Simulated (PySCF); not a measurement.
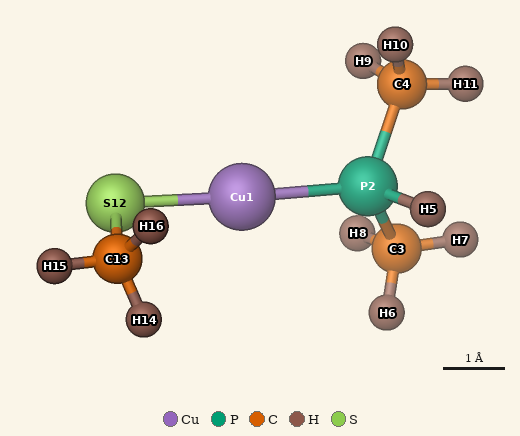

**Figure 1.** The structure as given in the input (ball-and-stick view, seen at a tilt; atoms are numbered from 1 in the order of the input). Sticks mark near contacts.

**C$_{3}$H$_{10}$CuPS: NMR shielding calculation**

C$_{3}$H$_{10}$CuPS (Cu(PMe2H)(SMe)), computed with GIAO PBE0/pcSseg-1 Cu:pcSseg-2 NMR shielding, non-relativistic, gas phase (PySCF 2.14.0).

The geometry comes from this level: PBE0-D3(BJ)/def2-SVP. It belongs to a series of runs on one base structure; here: anion: SMe. Figures and captions count atoms from 1; the log counts them from 0 in places.

**The input**
```
{"job": {"kind": "nmr", "xc": "PBE0", "basis": {"default": "pcSseg-1", "Cu": "pcSseg-2"}}, "charge": 0, "multiplicity": 1}
Cu     0.094450     0.050604    -1.039157
P      0.116043    -0.151547     1.146387
C     -1.035917    -1.386842     1.857292
C      1.734118    -0.557240     1.904799
H     -0.245856     1.007215     1.885294
H     -2.064087    -1.121188     1.573853
H     -0.959999    -1.442081     2.952990
H     -0.810826    -2.372489     1.424821
H      2.097104    -1.502954     1.477727
H      2.457330     0.228325     1.646220
H      1.667446    -0.651317     2.998285
S      0.131846     0.091810    -3.193648
C     -0.675879     1.689036    -3.564347
H     -1.706748     1.737444    -3.181507
H     -0.720565     1.801079    -4.658316
H     -0.112829     2.546195    -3.164261
```

The first line tells a small driver script what to run in PySCF; the rest is the geometry in Å.

Hardware: 1 CPU thread, shared host.

Run as:
```bash
OMP_NUM_THREADS=1 python <driver script> task.json out
```

**Output**
```
coarse grid: 60432 points
cycle   1  E = -2498.2421485332  dE =  1.282e+00  |g| = 4.405e+00  |ddm| = 3.722e+00
cycle   2  E = -2493.3812318436  dE =  4.861e+00  |g| = 8.996e+00  |ddm| = 4.504e+00
cycle   3  E = -2499.5462005374  dE = -6.165e+00  |g| = 1.640e+00  |ddm| = 3.384e+00
cycle   4  E = -2499.6910117022  dE = -1.448e-01  |g| = 5.686e-01  |ddm| = 1.460e+00
cycle   5  E = -2499.7917894295  dE = -1.008e-01  |g| = 1.480e-01  |ddm| = 1.021e+00
cycle   6  E = -2499.7948269650  dE = -3.038e-03  |g| = 2.726e-02  |ddm| = 1.049e-01
cycle   7  E = -2499.7949704322  dE = -1.435e-04  |g| = 8.628e-03  |ddm| = 3.380e-02
cycle   8  E = -2499.7949860962  dE = -1.566e-05  |g| = 2.862e-03  |ddm| = 8.486e-03
cycle   9  E = -2499.7949872925  dE = -1.196e-06  |g| = 7.612e-04  |ddm| = 2.429e-03
final grid: 124056 points
cycle  10  E = -2499.7950285391  dE =  1.518e-07  |g| = 1.579e-03  |ddm| = 1.628e-03
cycle  11  E = -2499.7950269737  dE =  1.565e-06  |g| = 4.687e-03  |ddm| = 2.564e-03
cycle  12  E = -2499.7950287849  dE = -1.811e-06  |g| = 5.806e-04  |ddm| = 1.740e-03
cycle  13  E = -2499.7950288469  dE = -6.200e-08  |g| = 2.751e-05  |ddm| = 3.880e-04
cycle  14  E = -2499.7950288471  dE = -1.951e-10  |g| = 7.873e-06  |ddm| = 3.639e-05
```

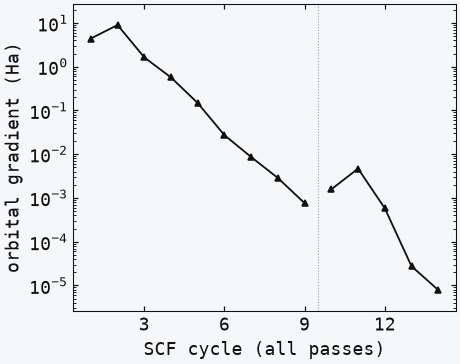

**Figure 2.** Convergence of the self-consistent field: orbital gradient against the SCF cycle. The dotted line marks the change from a coarse to the final integration grid. The first 9 cycles use a coarse grid, the final grid takes over at cycle 10, and the field converges after 14 cycles in all.

```
converged SCF energy = -2499.7950288471

GIAO shielding tensors (ppm)
atom      isotropic    diamagn.    paramagn.     s11        s22        s33       span
  0 Cu    1141.917    2409.687   -1267.769    571.375    660.306   2194.071   1622.696
  1 P      423.555     969.602    -546.047    385.376    425.098    460.190     74.814
  2 C      175.558     253.737     -78.179    162.783    176.255    187.637     24.854
  3 C      175.935     253.518     -77.583    162.852    177.143    187.809     24.958
  4 H       27.034      30.757      -3.724     23.728     23.926     33.447      9.719
  5 H       29.908      30.427      -0.519     24.597     27.933     37.194     12.597
  6 H       30.002      28.738       1.265     24.837     27.389     37.781     12.943
  7 H       29.980      30.486      -0.506     25.610     28.154     36.177     10.567
  8 H       29.994      30.333      -0.338     25.587     28.202     36.194     10.606
  9 H       29.916      30.091      -0.175     24.528     27.932     37.289     12.762
 10 H       29.999      28.581       1.418     24.838     27.375     37.783     12.946
 11 S      673.258    1058.867    -385.608    612.583    620.575    786.618    174.035
 12 C      172.557     246.101     -73.545    163.780    164.826    189.064     25.284
 13 H       29.245      30.026      -0.781     22.684     27.942     37.109     14.425
 14 H       29.704      26.983       2.721     23.701     26.657     38.754     15.053
 15 H       29.242      29.837      -0.595     22.769     27.812     37.144     14.375
```

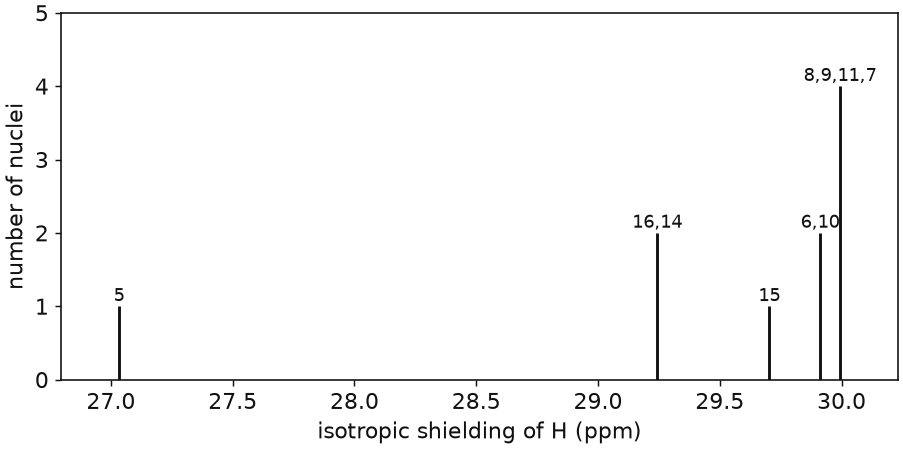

**Figure 3.** Isotropic shieldings of the hydrogen nuclei in this fixed geometry, labelled by atom number; shielding grows to the right, so chemical shift grows to the left. The least shielded is H5 (27.0 ppm), the most shielded H7 (30.0 ppm).

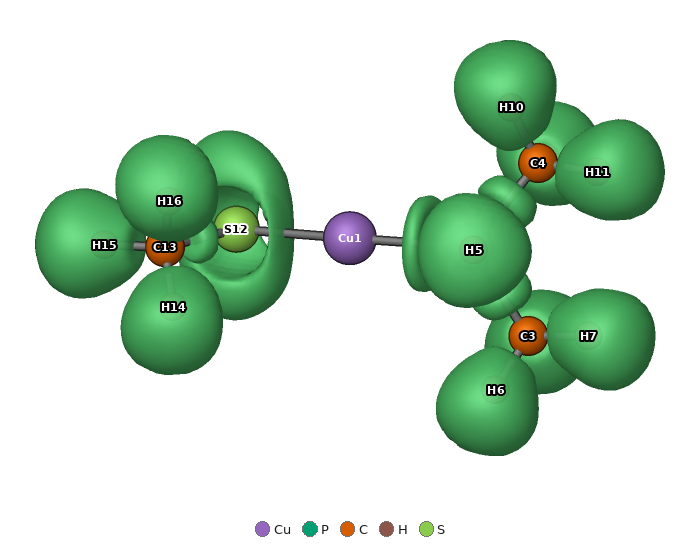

**Figure 4.** Isosurface of the electron localisation function at 0.8 (green), seen face on. Only the valence region is drawn (cores and ρ < 0.01 e/Å³ removed). Values along the shortest contacts: C–S (1.83 Å): the ELF peaks at about 0.90 between the atoms, which marks localised, shared-pair bonding. C–P (1.83 Å): the ELF peaks at about 0.95 between the atoms, as expected for localised, shared-pair bonding.

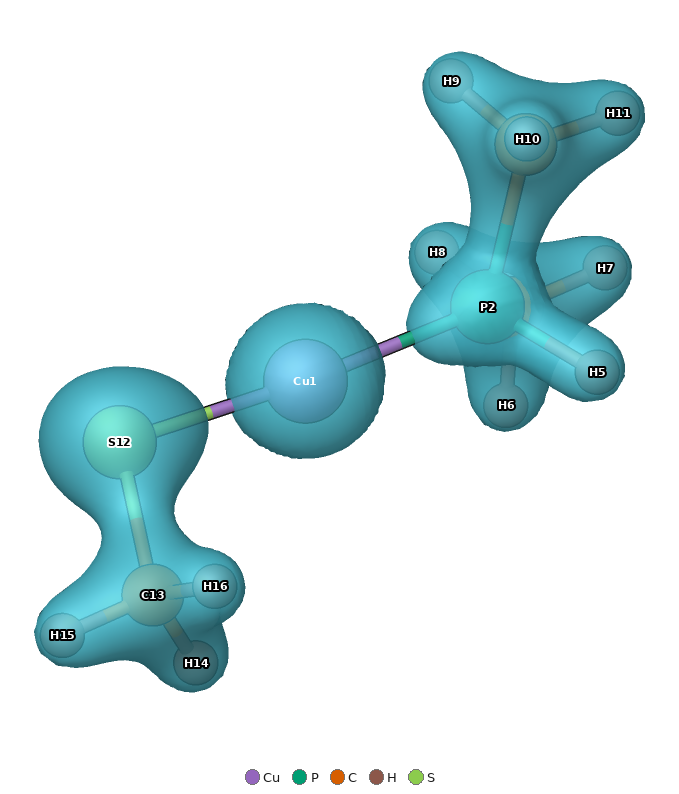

**Figure 5.** Isosurface of the electron density at 0.8 e/Å³ (cyan), seen at an oblique angle. At this value the surface falls into three separate pieces. It is pinched off along the Cu–S (2.16 Å) and Cu–P (2.19 Å) contacts. On the grid the lowest density along these lines, outside the cores, is 1.2 e/Å³ (C–S, 1.83 Å), 1.1 e/Å³ (C–P, 1.83 Å), 0.68 e/Å³ (Cu–S, 2.16 Å) and 0.64 e/Å³ (Cu–P, 2.19 Å).

**Summary**

- outcome: converged
- total energy: −2499.795029 hartree
- HOMO: −4.98 eV
- LUMO: −0.35 eV
- dipole moment: 8.03 D
- isotropic shielding, Cu: 1141.9 ppm
- isotropic shielding, P: 423.6 ppm
- isotropic shielding, C: 172.6 to 175.9 ppm
- isotropic shielding, H: 27.0 to 30.0 ppm
- isotropic shielding, S: 673.3 ppm
- wall time: 82 s
- peak memory: 1.3 GiB

Hardware: one thread of Intel Xeon Platinum 8259CL. The machine was shared with other jobs.
